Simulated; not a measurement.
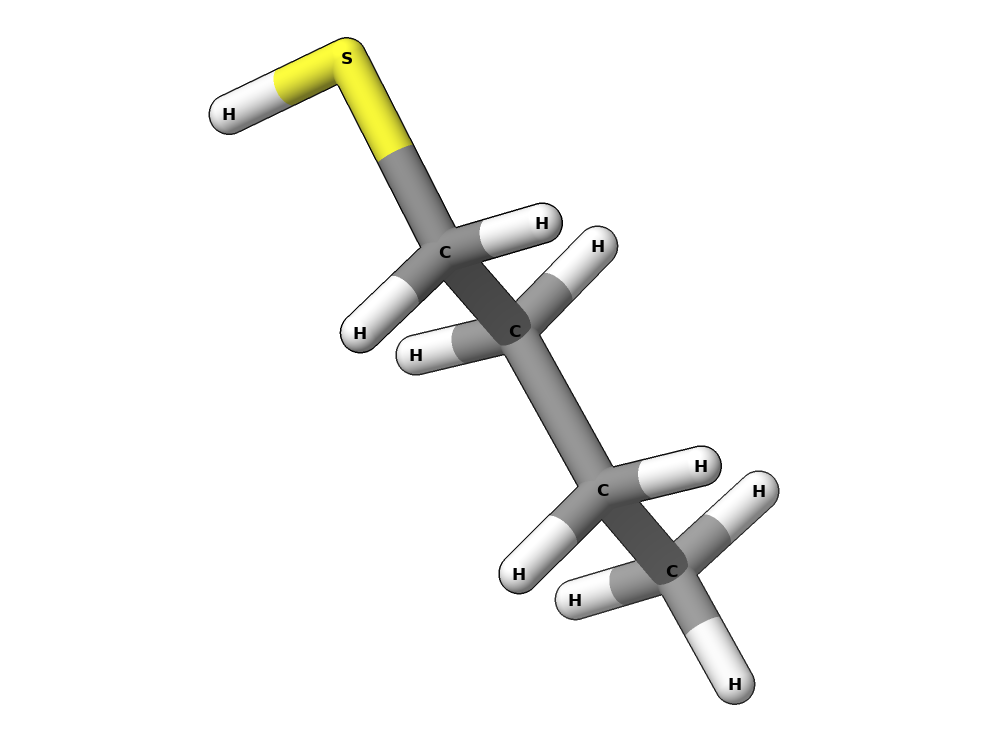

Stick drawing of a structure. Every bond is drawn as one stick, whatever its order.

The computed structure is the end point of a PBE0-D4/def2-TZVP optimisation.

Count the atoms of each element.

Answer. C₄H₁₀S, 15 atoms: 4 carbon, 10 hydrogen and 1 sulfur.

Which point group does it belong to?

Answer. C1.

Name some functional groups or characteristic bonds that it holds.

Answer. Among them: thiol.

Describe its rings.

Answer. It has no ring.

Give a SMILES string for it.

Answer. CCCCS

More results for the same structure follow; atom numbers are the same in all pictures, views and colours differ.

Shape

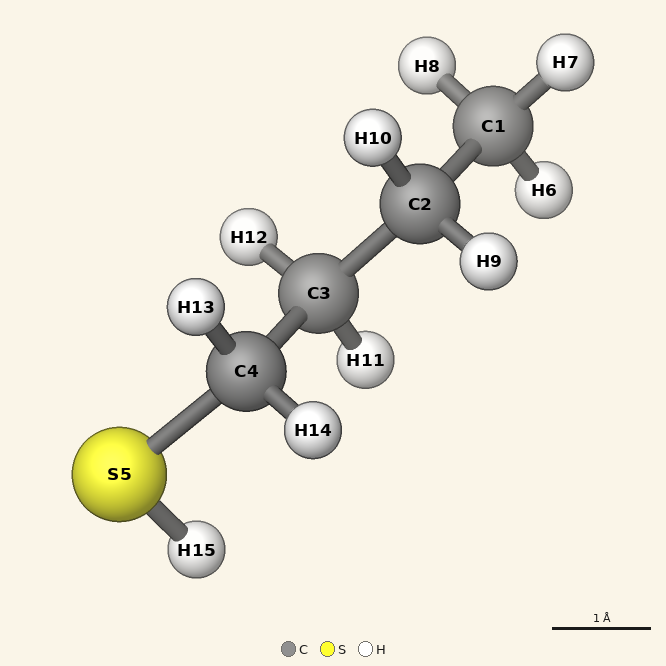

Numbered structure.

What are the angles C1–C2–C3, C1–C2–H9, C1–C2–H10, C2–C1–H6, C2–C1–H7, C2–C1–H8, C2–C3–C4, C3–C2–H10, C3–C4–H13, C3–C4–H14, C4–C3–H11, S5–C4–H13?

```tsv
angle	degrees
C1–C2–C3	112.7
C1–C2–H9	109.7
C1–C2–H10	109.6
C2–C1–H6	111.1
C2–C1–H7	111.5
C2–C1–H8	111.1
C2–C3–C4	112.6
C3–C2–H10	109.2
C3–C4–H13	110.5
C3–C4–H14	111.2
C4–C3–H11	109.2
S5–C4–H13	104.3
```

Vibrations

Harmonic vibrations computed with RKS PBE0-D4/def2-TZVP at a stationary point of the same level.

List the wavenumbers.

Answer. 39 modes: 101, 110, 151, 219, 246, 337, 392, 714, 741, 774, 857, 911, 959, 1047, 1086, 1113, 1140, 1232, 1253, 1307, 1327, 1332, 1392, 1406, 1465, 1478, 1487, 1491, 1501, 2705, 3030, 3038, 3045, 3059, 3065, 3083, 3114, 3118, 3123 cm⁻¹.

Dipole moment

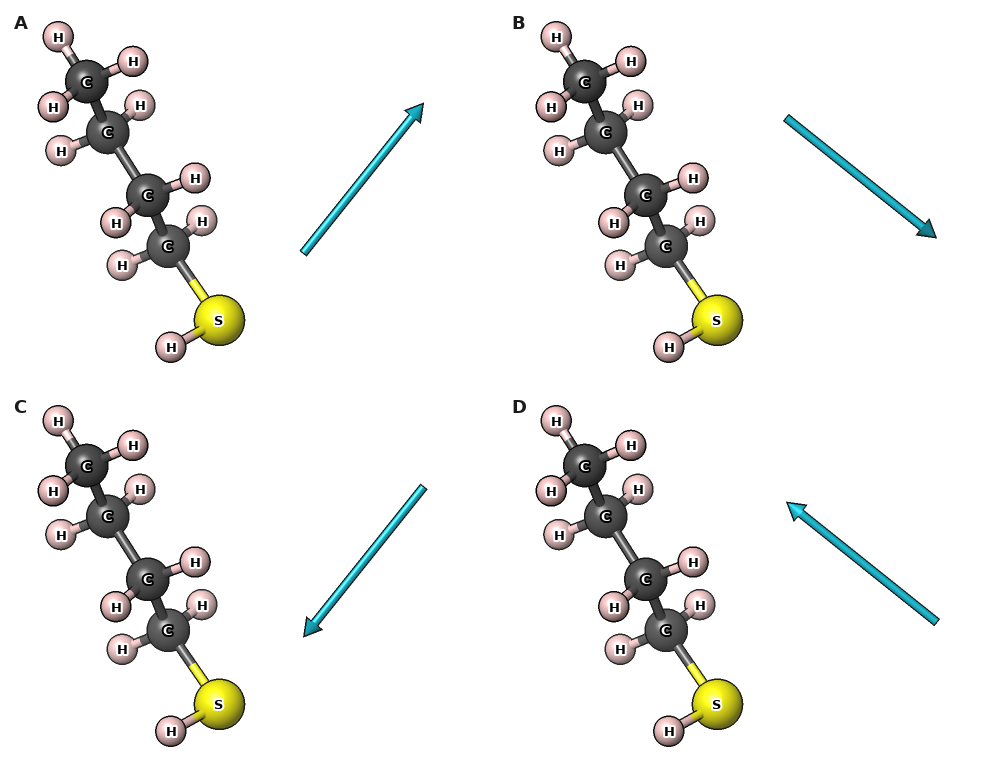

The same molecule four times, each with an arrow. Method: RKS PBE0-D4/def2-TZVP.

Which arrow points along the dipole moment, from the negative to the positive end?

Answer. D. The dipole moment is 1.80 D.

Thermal motion

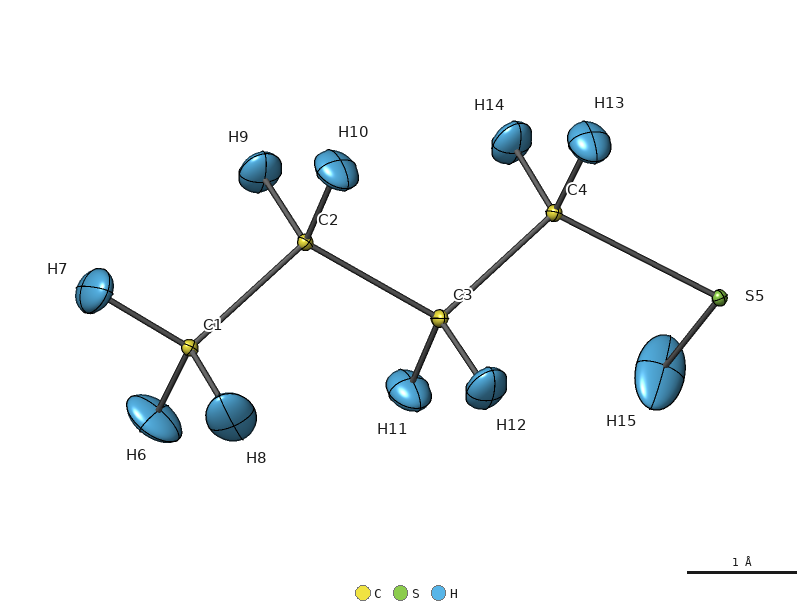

Displacement ellipsoids at the 50 % level, from the internal vibrations of the free molecule (harmonic, no overall translation or rotation; no half-axis is drawn under 0.075 Å). Vibrations computed with RKS PBE0-D4/def2-TZVP. Temperature: 0 K (zero-point motion alone).

Which atom moves most?

Answer. H15, with U_eq = 0.0365 Å².

Does H15 move more along its bond or across it?

Answer. Across it: the root-mean-square amplitude is 0.082 Å along the bond and up to 0.283 Å across, since bending and torsion are softer than stretching.

List U_eq and the three principal root-mean-square amplitudes for each kind of atom.

| atom | U_eq (Å²) | rms amplitudes (Å) |
| --- | --- | --- |
| C1 | 0.0022 | 0.037, 0.051, 0.053 |
| C2 | 0.0021 | 0.036, 0.044, 0.055 |
| C3 | 0.0034 | 0.039, 0.053, 0.077 |
| C4 | 0.0026 | 0.037, 0.050, 0.062 |
| S5 | 0.00075 | 0.021, 0.027, 0.033 |
| H6 | 0.0218 | 0.083, 0.146, 0.193 |
| H7 | 0.0218 | 0.086, 0.139, 0.197 |
| H8 | 0.0217 | 0.083, 0.146, 0.192 |
| H9 | 0.0163 | 0.083, 0.130, 0.158 |
| H10 | 0.0163 | 0.084, 0.130, 0.158 |
| H11 | 0.0180 | 0.092, 0.128, 0.171 |
| H12 | 0.0179 | 0.092, 0.128, 0.170 |
| H13 | 0.0164 | 0.089, 0.127, 0.159 |
| H14 | 0.0164 | 0.088, 0.127, 0.159 |
| H15 | 0.0365 | 0.081, 0.151, 0.283 |

Wall time of the runs with 15 atoms in the input: PBE0-D4/def2-TZVP relaxation, 26 s; PBE0-D4/def2-TZVP vibrational analysis, 4.7 min. They ran on 4 threads of Arm Neoverse V1. Launch command: `dft run in.yaml --threads 4 --pin off --events-out ev --progress --plain --max-ram 10444MiB`. The times give a sense of scale, and aren't a controlled comparison. The hosts were shared with other jobs. The program was a development build.
